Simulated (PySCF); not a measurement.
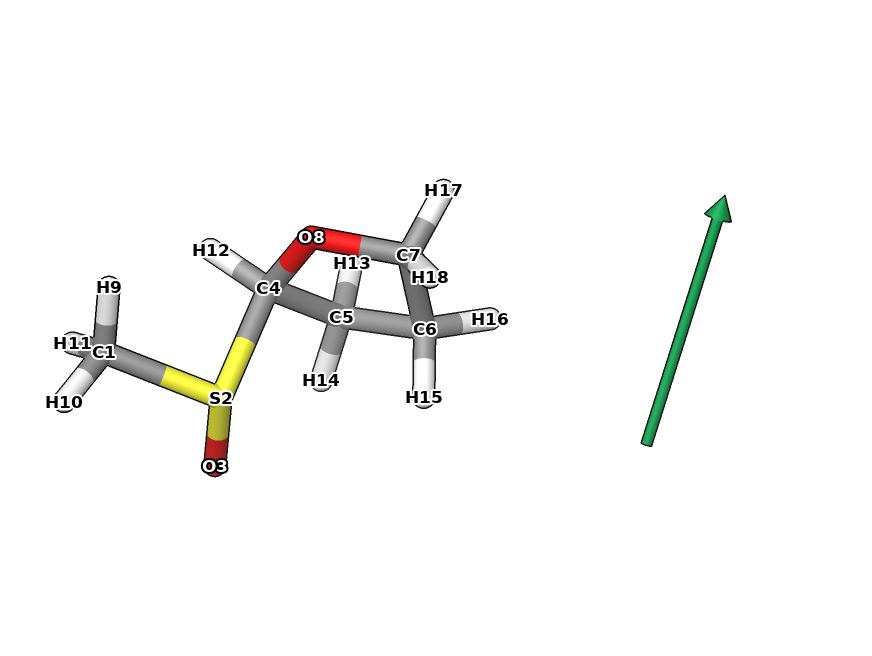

The arrow beside the molecule shows the direction of the dipole moment, from the negative to the positive end (its length means nothing). Geometry: an image of a reaction path computed with GFN2-xTB, not a minimum. Method: PBE0/pcSseg-1, gas phase (PySCF 2.14.0).

**Estimate the dipole moment.**

2.57 D; it points from the side of O3 to the side of H17 (the outermost atoms at the two ends).

Time and hardware: the PBE0/pcSseg-1 NMR shielding run behind this (18 atoms in its input) took 52 s of wall time on one thread (processor not recorded).
